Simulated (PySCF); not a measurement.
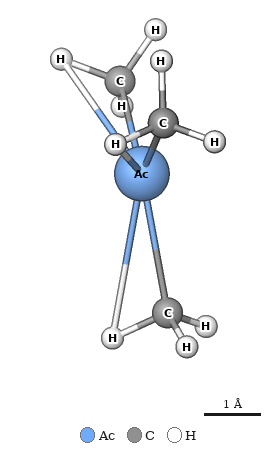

This is the input geometry for a relaxation of C3H9Ac. A ball-and-stick model, seen from a free direction.

The start is a saddle point found before, displaced along its imaginary mode.

Level of theory: RKS PBE, Ac Stuttgart RSC 1997 with ECP60, C def2-SVP, H def2-SVP; non-relativistic Hamiltonian with scalar-relativistic core potentials; density fitting in PySCF.

Input
```
mol = gto.M(atom='''
Ac     0.00000     0.00000    -0.02439
C      2.60359    -0.01487     0.12955
H      2.98940     0.38088    -0.86349
H      3.09233     0.65083     0.90259
H      3.07136    -1.02934     0.25000
C     -1.28892     2.26221     0.12955
H     -1.82455     2.39846    -0.86349
H     -2.10979     2.35262     0.90259
H     -0.64425     3.17455     0.25000
C     -1.31467    -2.24734     0.12955
H     -1.16485    -2.77933    -0.86349
H     -0.98253    -3.00344     0.90259
H     -2.42711    -2.14521     0.25000''',
    basis={'Ac': 'Stuttgart RSC 1997', 'C': 'def2-SVP', 'H': 'def2-SVP'},
    ecp={'Ac': 'Stuttgart RSC 1997'},
    charge=0, spin=0)
mf = dft.RKS(mol, xc='PBE')
mf.grids.atom_grid = (50, 194)  # f atoms: at least (60, 302), unpruned
mf = mf.density_fit()  # Ac AutoAux, C def2-universal-JKFIT, H def2-universal-JKFIT
mf.conv_tol = 1e-08; mf.max_cycle = 55
mf.kernel(dm0)
# quasi-Newton relaxation in Cartesian coordinates to a largest gradient under 0.00045 Eh/bohr, steps kept in the point group
```

Command:
```bash
OMP_NUM_THREADS=4 python run.py
```

### Where does the relaxation end?

The energy falls by 41.4 kJ/mol in 17 geometry steps. Largest force component: 0.37 eV/Å at the start, 0.011 eV/Å at the end. The largest move after the best rigid fit is that of Ac1, 1.18 Å. By element the largest moves are Ac 1.18 Å, H 0.90 Å, C 0.39 Å. Some distances before and after: Ac1–C10 2.608 → 2.550 Å, Ac1–H11 3.128 → 3.177 Å, C10–H11 1.136 → 1.116 Å, C10–H12 1.131 → 1.115 Å. Among the angles between lasting bonds that change: C2–Ac1–C6 119.7° → 98.2°, Ac1–C10–H11 106.6° → 114.3°, Ac1–C10–H12 117.9° → 111.1°.

Final geometry:

```xyz
13

Ac    0.0000    0.0000   -1.2057
C     2.2257    0.0076    0.0394
H     3.1008    0.3088   -0.5847
H     2.1985    0.7076    0.9067
H     2.4566   -1.0032    0.4510
C    -1.1194    1.9237    0.0394
H    -1.8179    2.5309   -0.5847
H    -1.7121    1.5502    0.9067
H    -0.3595    2.6290    0.4510
C    -1.1063   -1.9313    0.0394
H    -1.2829   -2.8398   -0.5847
H    -0.4864   -2.2578    0.9067
H    -2.0971   -1.6259    0.4510
```

After the run, drawn alike:

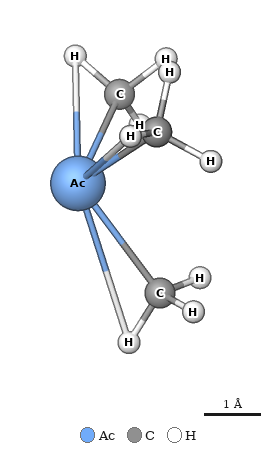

The PySCF run behind this (13 atoms in its input) took 2.6 min of wall time on 4 threads of Arm Neoverse V1. The host was shared with other jobs.
